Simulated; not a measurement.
# B10Ru: what a guessed cell relaxes into, part 3 of 4

Where does this trial cell of B10Ru go when cell and atoms are let free?

DFT PBE, scalar-relativistic, plane waves, PAW. The steps go on from the part before.

## 4. Spin check on a coarse mesh

The input, input.yaml:

```yaml
crystal:
  lattice:
    - [5.9230145123, 0.0, 0.0]
    - [0.0, 5.9230145123, 0.0]
    - [0.0, 0.0, 2.9351042402]
  atoms:
    - { symbol: B, position: [0.3478141162, 0.0, 0.0] }
    - { symbol: B, position: [0.6521858838, 0.0, 0.0] }
    - { symbol: B, position: [0.0, 0.3478141162, 0.0] }
    - { symbol: B, position: [0.0, 0.6521858838, 0.0] }
    - { symbol: B, position: [0.0, 0.5, 0.5] }
    - { symbol: B, position: [0.5, 0.0, 0.5] }
    - { symbol: B, position: [0.7021444007, 0.5, 0.5] }
    - { symbol: B, position: [0.2978555993, 0.5, 0.5] }
    - { symbol: B, position: [0.5, 0.7021444007, 0.5] }
    - { symbol: B, position: [0.5, 0.2978555993, 0.5] }
    - { symbol: Ru, position: [0.0, 0.0, 0.0], spin: 1.0 }
basis:
  ecutwfc: 420
kpoints:
  mp_grid: { grid: [4, 4, 6] }
hamiltonian:
  xc: pbe
scf:
  occupations: { method: gaussian, width: 0.1 }
  lower_state_search: "off"
output:
  forces: true
  stress: true
  eigenvalues: true
  populations: true
magnetization:
  spin_polarized: true
```

The run is started by

```console
> dft run input.yaml --threads 1 --pin off --max-ram 2560MiB --backend cpu --events-out ev --progress --plain --runs-dir out
```

Log (excerpt; [...] marks lines left out):

```text
[...]
SCF converged after 14 iterations
Magnetization: 0.3307 μB (23.1653 up, 22.8347 down)
Absolute magnetization: 0.3965 μB (∫|ρ↑−ρ↓|, with the PAW one-centre terms)
Spin contamination: 0.0460 ħ² per cell (⟨S²⟩ above its minimum at these occupations)
[...]
Free energy (F): -7426.619047 eV
[...]
E sigma→0 (E₀):  -7426.609872 eV
Entropy (-TS):   -0.018350 eV (-1.668 meV/atom)
Fermi energy:    8.738669 eV
[...]
--- Löwdin populations: 11 sites ---
  site symbol       q [e]    m [muB]
     0      B      2.9421     0.0034
     1      B      2.9421     0.0034
     2      B      2.9421     0.0034
     3      B      2.9421     0.0034
     4      B      3.3471     0.0022
     5      B      3.3471     0.0022
     6      B      2.9436    -0.0056
     7      B      2.9436    -0.0056
     8      B      2.9436    -0.0056
     9      B      2.9436    -0.0056
    10     Ru     15.5299     0.3349
  spilling = 0.005073 (of n_electrons = 46.000000)
```

Run time: 36 s. Hardware: 1 thread of Intel Xeon at 2.50GHz (Skylake/Cascade Lake), shared host; peak memory 0.45 GiB.

By site:

| atom | moment in the atom's sphere (μB) | Löwdin electrons |
| --- | --- | --- |
| B1 | 0.00 | 2.94 |
| B2 | 0.00 | 2.94 |
| B3 | 0.00 | 2.94 |
| B4 | 0.00 | 2.94 |
| B5 | 0.00 | 3.35 |
| B6 | 0.00 | 3.35 |
| B7 | 0.00 | 2.94 |
| B8 | 0.00 | 2.94 |
| B9 | 0.00 | 2.94 |
| B10 | 0.00 | 2.94 |
| Ru11 | 0.24 | 15.53 |

The Löwdin counts miss 0.23 of the 46 electrons, which the atomic orbitals do not span, so they are no charges.

The same cell is solved with trial moments on Ru. The largest site moment that stays is 0.24 μB and the cell's total 0.33 μB. The workflow keeps spin only above 0.25 μB on a site, so the next run goes without spin, although a moment survived, so a magnetic state may lie a little lower.

## 5. Full relaxation

The end of the coarse run is made exact in the group found at a tolerance of 0.06 Å and reduced to its primitive cell.

input.yaml, as its differences from that of step 4:

```diff
@@ -16,3 +16,3 @@
     - { symbol: B, position: [0.5, 0.2978555993, 0.5] }
-    - { symbol: Ru, position: [0.0, 0.0, 0.0], spin: 1.0 }
+    - { symbol: Ru, position: [0.0, 0.0, 0.0] }
 basis:
@@ -20,3 +20,3 @@
 kpoints:
-  mp_grid: { grid: [4, 4, 6] }
+  mp_grid: { grid: [6, 6, 12] }
 hamiltonian:
@@ -25,3 +25,2 @@
   occupations: { method: gaussian, width: 0.1 }
-  lower_state_search: "off"
 output:
@@ -30,4 +29,10 @@
   eigenvalues: true
-  populations: true
-magnetization:
-  spin_polarized: true
+  write_density: true
+  write_potential: true
+  elf: true
+  volumetric_format: npy
+relax:
+  adjacent_minimum: "off"
+  f_tol: 0.01
+  max_steps: 80
+  cell: { stress_tol: 0.05 }
```

The run is started by

```console
> dft run input.yaml --threads 1 --pin off --max-ram 2560MiB --backend cpu --events-out ev --progress --plain --runs-dir out
```

Log:

```text
Warning: RAYON_NUM_THREADS=1 ignored (pool sized by the plan → 1); use --threads N
[... 9 set-up lines as earlier in the session ...]
Crystal: 11 atoms, lattice volume = 102.970 Å³
Basis set: ecut = 420 eV, 1981 PW (Γ), exchange–correlation on 80×80×40 points (8 copies of the dense FFT grid, shifted against one another)
Bands: 34, of which v1, the nominal top of the filled ones, is band 23 counted from 1 (22 counted from 0)
[... 1 set-up line as earlier in the session ...]
Space group: P4/mmm (ITA 123), of the structure as read, at distance tolerance 4.7e-5 Å
k-points: 70 of 432
[... 8 set-up lines as earlier in the session ...]
SCF iter   1: F=—  HF=-7426.759194 eV  |F-HF|=—  |Δ(HF+E_count)|=         —  Δρ=1.61e-2  dr2=6.69e-1  ethr=1.77e-3  ⟨swp⟩=6.0  Hψ=10716  notcnv=0  defer=33
preconditioner: auto → Kerker (q_TF=auto, 2.385 Å⁻¹)  [metal: Δε(μ)=0.017 eV  Ē_g=8.485 eV  σ=0.100 eV  W_gap=0.10  n_scr=22 (ndim 8)  ℏωp=22.6 eV  f_vac=0.000  D(μ)=5.82/eV (n_scr^D=70)]
SCF iter   2: F=—  HF=-7426.696497 eV  |F-HF|=—  |Δ(HF+E_count)|=   6.27e-2  Δρ=8.50e-3  dr2=2.23e-1  ethr=1.46e-3  ⟨swp⟩=1.0  Hψ=2941  notcnv=0  defer=40
SCF iter   3: F=—  HF=-7426.658492 eV  |F-HF|=—  |Δ(HF+E_count)|=   3.80e-2  Δρ=1.47e-3  dr2=5.54e-3  ethr=4.84e-4  ⟨swp⟩=2.5  Hψ=3389  notcnv=0  defer=49
SCF iter   4: F=—  HF=-7426.657826 eV  |F-HF|=—  |Δ(HF+E_count)|=   6.65e-4  Δρ=4.35e-4  dr2=2.14e-4  ethr=1.20e-5  ⟨swp⟩=1.9  Hψ=3385  notcnv=0  defer=215
SCF iter   5: F=—  HF=-7426.657824 eV  |F-HF|=—  |Δ(HF+E_count)|=   2.22e-6  Δρ=7.96e-5  dr2=7.25e-6  ethr=4.65e-7  ⟨swp⟩=2.7  Hψ=3508  notcnv=0  defer=215
SCF iter   6: F=—  HF=-7426.657791 eV  |F-HF|=—  |Δ(HF+E_count)|=   3.28e-5  Δρ=1.59e-5  dr2=3.59e-7  ethr=1.58e-8  ⟨swp⟩=2.3  Hψ=3504  notcnv=0  defer=258
SCF iter   7: F=-7426.657792 eV  HF=-7426.657792 eV  |F-HF|=4.60e-10  |Δ(HF+E_count)|=   1.22e-7  Δρ=3.22e-6  dr2=9.70e-9  ethr=2.17e-10  ⟨swp⟩=14.1  Hψ=16724  notcnv=0
SCF 1 converged in 7 iterations: F = -7426.657792 eV  dr2 = 9.70e-9
relax step   1: F+E_penalty+E_count = -7426.65779150 eV  Δ(F+E_penalty+E_count) = +0.000e0 eV  max|allowed force component| = 8.043e-2 eV/Å  Δτ_max = 0.0000 Å  P = +0.297 GPa  Ω = 102.970 Å³  (7 SCF iters, dr2 threshold 1.00e-7 eV, accepted)
Crystal: 11 atoms, lattice volume = 103.107 Å³
Basis set: ecut = 420 eV, 1985 PW (Γ), exchange–correlation on 80×80×40 points (8 copies of the dense FFT grid, shifted against one another)
[... 2 set-up lines as earlier in the session ...]
iter 1 solved again at ethr=3.16e-7 eV; its pass at ethr=3.10e-3 eV (dr2=1.45e-4 eV) is discarded
SCF iter   1: F=—  HF=-7426.658185 eV  |F-HF|=—  |Δ(HF+E_count)|=         —  Δρ=2.85e-4  dr2=1.42e-4  ethr=3.16e-7  ⟨swp⟩=2.1  Hψ=10323  notcnv=0
preconditioner: auto → Kerker (q_TF=auto, 2.385 Å⁻¹)  [metal: Δε(μ)=0.010 eV  Ē_g=8.467 eV  σ=0.100 eV  W_gap=0.06  n_scr=22 (ndim 8)  ℏωp=22.5 eV  f_vac=0.000  D(μ)=6.20/eV (n_scr^D=70)]
SCF iter   2: F=—  HF=-7426.658126 eV  |F-HF|=—  |Δ(HF+E_count)|=   5.86e-5  Δρ=1.57e-4  dr2=4.65e-5  ethr=3.09e-7  ⟨swp⟩=1.0  Hψ=2380  notcnv=0
SCF iter   3: F=—  HF=-7426.658114 eV  |F-HF|=—  |Δ(HF+E_count)|=   1.19e-5  Δρ=2.30e-5  dr2=1.34e-6  ethr=1.01e-7  ⟨swp⟩=2.4  Hψ=3252  notcnv=0
iter 4 did not close the SCF: its close was put off for the readings that it lacked (scf_convergence_deferred on its scf_iter line)
SCF iter   4: F=-7426.658114 eV  HF=-7426.658114 eV  |F-HF|=3.43e-8  |Δ(HF+E_count)|=   2.56e-7  Δρ=7.45e-6  dr2=8.63e-8  ethr=2.92e-9  ⟨swp⟩=2.5  Hψ=3477  notcnv=0
iter 5 did not close the SCF: its close was put off for the readings that it lacked (scf_convergence_deferred on its scf_iter line)
SCF iter   5: F=-7426.658114 eV  HF=-7426.658114 eV  |F-HF|=8.82e-11  |Δ(HF+E_count)|=   5.54e-9  Δρ=1.59e-6  dr2=2.54e-9  ethr=1.88e-10  ⟨swp⟩=2.4  Hψ=3646  notcnv=0
SCF iter   6: F=-7426.658114 eV  HF=-7426.658114 eV  |F-HF|=5.82e-11  |Δ(HF+E_count)|=  4.69e-10  Δρ=3.62e-7  dr2=1.58e-10  ethr=5.53e-12  ⟨swp⟩=5.6  Hψ=12496  notcnv=0
SCF 2 converged in 6 iterations: F = -7426.658114 eV  dr2 = 1.58e-10
relax step   2: F+E_penalty+E_count = -7426.65811418 eV  Δ(F+E_penalty+E_count) = -3.227e-4 eV  max|allowed force component| = 5.152e-2 eV/Å  Δτ_max = 0.0012 Å  P = +0.096 GPa  Ω = 103.107 Å³  energy of the carried Pulay correction = -2.124e-4 eV  (6 SCF iters, dr2 threshold 4.04e-7 eV, accepted)
Crystal: 11 atoms, lattice volume = 103.182 Å³
iter 1 solved again at ethr=1.76e-6 eV; its pass at ethr=3.10e-3 eV (dr2=8.08e-4 eV) is discarded
SCF iter   1: F=—  HF=-7426.658377 eV  |F-HF|=—  |Δ(HF+E_count)|=         —  Δρ=5.46e-4  dr2=8.17e-4  ethr=1.76e-6  ⟨swp⟩=1.1  Hψ=8601  notcnv=0
preconditioner: auto → Kerker (q_TF=auto, 2.385 Å⁻¹)  [metal: Δε(μ)=0.008 eV  Ē_g=8.462 eV  σ=0.100 eV  W_gap=0.04  n_scr=22 (ndim 8)  ℏωp=22.5 eV  f_vac=0.000  D(μ)=6.18/eV (n_scr^D=70)]
SCF iter   2: F=—  HF=-7426.658310 eV  |F-HF|=—  |Δ(HF+E_count)|=   6.78e-5  Δρ=2.74e-4  dr2=2.30e-4  ethr=1.76e-6  ⟨swp⟩=1.0  Hψ=2380  notcnv=0
SCF iter   3: F=—  HF=-7426.658278 eV  |F-HF|=—  |Δ(HF+E_count)|=   3.22e-5  Δρ=3.61e-5  dr2=3.03e-6  ethr=5.01e-7  ⟨swp⟩=1.7  Hψ=2501  notcnv=0
SCF iter   4: F=—  HF=-7426.658233 eV  |F-HF|=—  |Δ(HF+E_count)|=   4.47e-5  Δρ=1.25e-5  dr2=1.59e-7  ethr=6.60e-9  ⟨swp⟩=2.2  Hψ=3258  notcnv=0
iter 5 did not close the SCF: its close was put off for the readings that it lacked (scf_convergence_deferred on its scf_iter line)
SCF iter   5: F=-7426.658233 eV  HF=-7426.658233 eV  |F-HF|=3.43e-9  |Δ(HF+E_count)|=   2.33e-8  Δρ=1.72e-6  dr2=6.26e-9  ethr=3.45e-10  ⟨swp⟩=2.1  Hψ=3533  notcnv=0
SCF iter   6: F=-7426.658233 eV  HF=-7426.658233 eV  |F-HF|=4.00e-11  |Δ(HF+E_count)|=  5.55e-10  Δρ=4.95e-7  dr2=3.63e-10  ethr=1.36e-11  ⟨swp⟩=6.4  Hψ=13000  notcnv=0
SCF 3 converged in 6 iterations: F = -7426.658233 eV  dr2 = 3.63e-10
relax step   3: F+E_penalty+E_count = -7426.65823287 eV  Δ(F+E_penalty+E_count) = -1.187e-4 eV  max|allowed force component| = 4.081e-3 eV/Å  Δτ_max = 0.0020 Å  P = +0.021 GPa  Ω = 103.182 Å³  energy of the carried Pulay correction = -3.290e-4 eV  (6 SCF iters, dr2 threshold 1.66e-7 eV, accepted)
Initial wavefunctions: pseudopotential atomic-orbital guess (no wavefunctions were taken with the density)
iter 1 solved again at ethr=2.27e-7 eV; its pass at ethr=3.10e-3 eV (dr2=1.05e-4 eV) is discarded
SCF iter   1: F=—  HF=-7426.658571 eV  |F-HF|=—  |Δ(HF+E_count)|=         —  Δρ=6.48e-6  dr2=7.00e-9  ethr=2.27e-7  ⟨swp⟩=3.5  Hψ=16703  notcnv=0
eigensolver tolerance schedule: the retry pair's looser diagonalisation over-reported the residual by 14954.74 of it (diagonalisation noise at an unbounded share of the residual, at the tolerance the schedule requests for it); recorded, not acted on — ethr = c·dr2/N_el stays at c = 1.0e-1
preconditioner: auto → Kerker (q_TF=auto, 2.385 Å⁻¹)  [metal: Δε(μ)=0.011 eV  Ē_g=8.462 eV  σ=0.100 eV  W_gap=0.06  n_scr=22 (ndim 8)  ℏωp=22.5 eV  f_vac=0.000  D(μ)=6.19/eV (n_scr^D=70)]
SCF iter   2: F=—  HF=-7426.658533 eV  |F-HF|=—  |Δ(HF+E_count)|=   3.74e-5  Δρ=3.33e-6  dr2=1.64e-9  ethr=1.52e-11  ⟨swp⟩=3.3  Hψ=5451  notcnv=0
SCF iter   3: F=—  HF=-7426.658534 eV  |F-HF|=—  |Δ(HF+E_count)|=   1.02e-8  Δρ=1.24e-6  dr2=3.72e-10  ethr=3.57e-12  ⟨swp⟩=2.2  Hψ=3835  notcnv=0
iter 4 did not close the SCF: its close was put off for the readings that it lacked (scf_convergence_deferred on its scf_iter line)
SCF iter   4: F=-7426.658534 eV  HF=-7426.658534 eV  |F-HF|=1.20e-10  |Δ(HF+E_count)|=   1.28e-9  Δρ=4.43e-7  dr2=5.70e-11  ethr=1.00e-12  ⟨swp⟩=1.6  Hψ=3225  notcnv=0
iter 5 did not close the SCF: its close was put off for the readings that it lacked (scf_convergence_deferred on its scf_iter line)
SCF iter   5: F=-7426.658534 eV  HF=-7426.658534 eV  |F-HF|=1.82e-12  |Δ(HF+E_count)|=  1.33e-10  Δρ=1.19e-7  dr2=1.02e-11  ethr=1.00e-12  ⟨swp⟩=1.0  Hψ=2380  notcnv=0
iter 6 did not close the SCF: its close was put off for the readings that it lacked (scf_convergence_deferred on its scf_iter line)
SCF iter   6: F=-7426.658534 eV  HF=-7426.658534 eV  |F-HF|=1.82e-12  |Δ(HF+E_count)|=  3.64e-12  Δρ=4.08e-8  dr2=7.67e-13  ethr=1.00e-12  ⟨swp⟩=1.0  Hψ=2380  notcnv=0
iter 7 did not close the SCF: its close was put off for the readings that it lacked (scf_convergence_deferred on its scf_iter line)
SCF iter   7: F=-7426.658534 eV  HF=-7426.658534 eV  |F-HF|=9.09e-13  |Δ(HF+E_count)|=  1.82e-12  Δρ=1.69e-8  dr2=1.15e-13  ethr=1.00e-12  ⟨swp⟩=1.0  Hψ=2380  notcnv=0
SCF iter   8: F=-7426.658534 eV  HF=-7426.658534 eV  |F-HF|=1.82e-12  |Δ(HF+E_count)|=  1.82e-12  Δρ=8.81e-9  dr2=3.46e-14  ethr=1.00e-12  ⟨swp⟩=3.7  Hψ=8177  notcnv=0
SCF 4 converged in 8 iterations: F = -7426.658534 eV  dr2 = 3.46e-14
relax step   4: F+E_penalty+E_count = -7426.65853350 eV  Δ(F+E_penalty+E_count) = -3.006e-4 eV  max|allowed force component| = 4.086e-3 eV/Å  Δτ_max = 0.0000 Å  P = +0.024 GPa  Ω = 103.182 Å³  stress off target by 2.79e-2 GPa  SCF on the basis re-selected at this cell (its energy is not comparable with the rows above)  (8 SCF iters)
basis re-selected at this cell: Δ(F+E_penalty+E_count) = -3.006e-4 eV, ΔP = +0.003 GPa vs the last step (what re-selecting the basis moved, of the pressure what is left beyond the Pulay correction that the steps carried, after the strain that the cell walked since its last selection, with what the two solves' SCF thresholds leave and, on support functions, any second-order correction that the steps lacked; it is no measure of the basis error at this ecutwfc). This SCF's stress stands 2.79e-2 GPa from its target on what of the cell is left free (relax.cell.stress_tol is 5.00e-2 GPa) and its largest allowed force component is 4.09e-3 eV/Å (relax.f_tol is 1.00e-2 eV/Å): within both
SCF converged after 8 iterations
Free energy (F): -7426.658534 eV
Harris-Foulkes:  -7426.658534 eV  (|F-HF|=1.82e-12)
Internal energy: -7426.627600 eV  (E = F + TS)
E sigma→0 (E₀):  -7426.643067 eV
Entropy (-TS):   -0.030933 eV (-2.812 meV/atom)
Fermi energy:    8.725872 eV
--- Per-component energies (eV) ---
  E_band       = -185.101882
  E_kinetic    = 975.605745
  E_local      = -2747.443773  (includes V_loc(G=0)·N_el)
  E_nonlocal   = 470.066238
  E_hartree    = 986.945748
  E_xc         = -502.594413
  E_vxc        = -608.213717  (∫ρ·V_xc dr)
  E_paw        = -4246.971053  (= ΣΔE_a)
  E_vpaw       = -249.007680  (= ΣTr[D̂ρ^β])
  E_aug_tail   = -0.000186  (compensation charges beyond the density's cutoff)
  E_ewald      = -2362.235907
  E_smearing   = -0.030933  (= −TS)
  E_closure    = 0.000000  (closes the sum)
  Σ components = -7426.658534   (vs F -7426.658534, Δ=0.00e0)
--- Forces (eV/Å), atoms counted from 1 ---
  atom   1  B      0.00286448     0.00000000     0.00000000
  atom   2  B     -0.00286448    -0.00000000     0.00000000
  atom   3  B     -0.00000000     0.00286448     0.00000000
  atom   4  B      0.00000000    -0.00286448     0.00000000
  atom   5  B      0.00000000    -0.00000000     0.00000000
  atom   6  B     -0.00000000     0.00000000     0.00000000
  atom   7  B      0.00408586    -0.00000000     0.00000000
  atom   8  B     -0.00408586     0.00000000     0.00000000
  atom   9  B      0.00000000     0.00408586     0.00000000
  atom  10  B     -0.00000000    -0.00408586     0.00000000
  atom  11  Ru    -0.00000000    -0.00000000     0.00000000
  max |Σ_I F_I| component: 4.16e-17 eV/Å
--- Stress (GPa, compression-positive) ---
        0.027929       0.000000       0.000000
        0.000000       0.027929       0.000000
        0.000000       0.000000       0.015199
  P = ⅓ Tr σ = 0.0237 GPa (0.237 kbar)
--- Band table (eV; the first three rows and the last of 70) ---
  k-point 0: bands = ["-63.1251", "-33.2068", "-33.2068", "-32.9875", "-5.5353", "-4.6679", "-1.1984", "-0.1154", "-0.1154", "2.8522", "2.8522", "3.8193", "4.4297", "4.4374", "4.7271", "5.0717", "6.2088", "7.2413", "7.2413", "8.0308", "8.4538", "8.4538", "9.2768", "9.9702", "11.1216", "12.4151", "12.4151", "12.7309", "13.4930", "13.4930", "14.3609", "14.3977", "14.3977", "14.4228"]
  k-point 1: bands = ["-63.1239", "-33.2054", "-33.2054", "-33.0024", "-5.4460", "-4.5844", "-1.1361", "-0.0202", "-0.0202", "2.9183", "2.9183", "3.8003", "4.2538", "4.3986", "4.5146", "4.6107", "6.4280", "7.2880", "7.2880", "8.0271", "8.3342", "8.3342", "9.4218", "10.3832", "10.7948", "11.6162", "11.6162", "12.8158", "12.9267", "12.9267", "14.2852", "14.2852", "14.2923", "14.9920"]
  k-point 2: bands = ["-63.1206", "-33.2015", "-33.2015", "-33.0429", "-5.1790", "-4.3344", "-0.9619", "0.2622", "0.2622", "2.9279", "3.1121", "3.1121", "3.3620", "4.1022", "4.5570", "4.7646", "6.9950", "7.4119", "7.4119", "7.9918", "7.9918", "8.0049", "8.9252", "10.2947", "10.2947", "10.8466", "11.1704", "11.6362", "11.6362", "13.0639", "14.0751", "14.7011", "14.7011", "15.8815"]
  k-point 69: bands = ["-63.1069", "-33.2068", "-33.1853", "-33.1853", "-2.3187", "-2.3187", "-1.5046", "-1.5046", "-0.8266", "3.0390", "3.3190", "3.4422", "4.1762", "4.2203", "4.3027", "5.3308", "5.9625", "5.9625", "7.0468", "7.0468", "7.3567", "7.5271", "8.0196", "8.0196", "9.2305", "10.5293", "10.5293", "10.9839", "11.6605", "12.6000", "13.2756", "13.2756", "14.3238", "14.3238"]
--- Relaxed structure (3 steps of the walk, 3 accepted, 1 SCFs on fresh bases) ---
  F+E_penalty+E_count = -7426.65853350 eV   max|allowed force component| = 4.086e-3 eV/Å   (the final SCF, on the basis selected at the relaxed cell)
  cell:  # Å, volume = 103.1822 Å³
    - [5.92864274536125, 3.042217458280506e-35, 0.0]
    - [3.042217458280506e-35, 5.92864274536125, 0.0]
    - [0.0, 0.0, 2.9355820337865732]
  atoms:
    - { symbol: B, position: [0.3479545221758656, 3.3281645235761855e-21, 0.0] }
    - { symbol: B, position: [0.6520454778241344, 3.3281645235761622e-21, 0.0] }
    - { symbol: B, position: [-9.551587624661484e-35, 0.3479545221758656, 0.0] }
    - { symbol: B, position: [-9.348362356051665e-35, 0.6520454778241344, 0.0] }
    - { symbol: B, position: [-8.129010744392752e-35, 0.5, 0.5] }
    - { symbol: B, position: [0.5, 3.328164523576178e-21, 0.5] }
    - { symbol: B, position: [0.7015920027327233, 0.5, 0.5] }
    - { symbol: B, position: [0.2984079972672767, 0.5, 0.5] }
    - { symbol: B, position: [0.5, 0.7015920027327233, 0.5] }
    - { symbol: B, position: [0.5, 0.2984079972672767, 0.5] }
    - { symbol: Ru, position: [-1.0567713967710576e-34, 3.328164523576178e-21, 0.0] }
```

It took 2.5 min on 1 thread of Intel Xeon at 2.50GHz (Skylake/Cascade Lake), shared host; peak memory 0.52 GiB.

Step by step:

```csv
step,energy from step 1 (eV/cell),largest force component (eV/Å),pressure (GPa),volume (Å³)
1,0.0000,0.0804,0.30,102.97
2,-0.0003,0.0515,0.10,103.11
3,-0.0004,0.0041,0.02,103.18
4,-0.0007,0.0041,0.02,103.18
```

Step 1 is the start. Step 4 repeats the geometry before it on a plane-wave basis chosen anew for that cell, so its energy need not be comparable with the rows above.

|  | before | after | change |
| --- | --- | --- | --- |
| a (Å) | 5.923 | 5.929 | +0.1 % |
| b (Å) | 5.923 | 5.929 | +0.1 % |
| c (Å) | 2.935 | 2.936 | 0.0 % |
| volume (Å³/atom) | 9.36 | 9.38 | +0.2 % |
| shortest distance (Å) | 1.693 | 1.690 | -0.2 % |
| space group (0.01 Å) | P4/mmm | P4/mmm | same |

Forces and stress were held to the start's 16 operations: a distortion of lower symmetry was not tested.

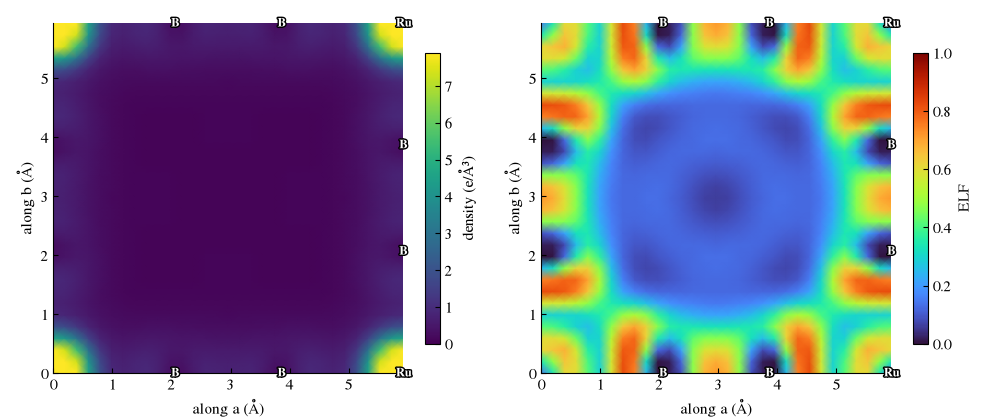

Density (left) and ELF (right) in a lattice plane of the grid's cell (edges 5.93 and 5.93 Å, at 0.000 of the third edge), which holds B and Ru. Only atoms in the plane are labelled; the density scale stops at 7.90 e/Å³. Both are smooth fields of the valence electrons: close to the nuclei they are not physical.

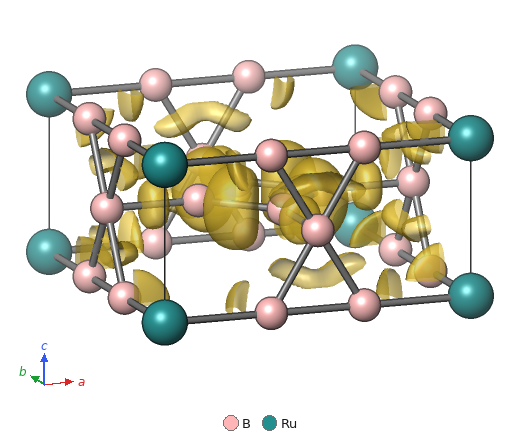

Surface of ELF = 0.76, drawn in one cell.

Outside the cores ELF peaks at 0.97 on the B–B line, 0.9 Å from B; 0.82 on the B–Ru line, 0.7 Å from B.

(Part 3 of 4 ends here.)
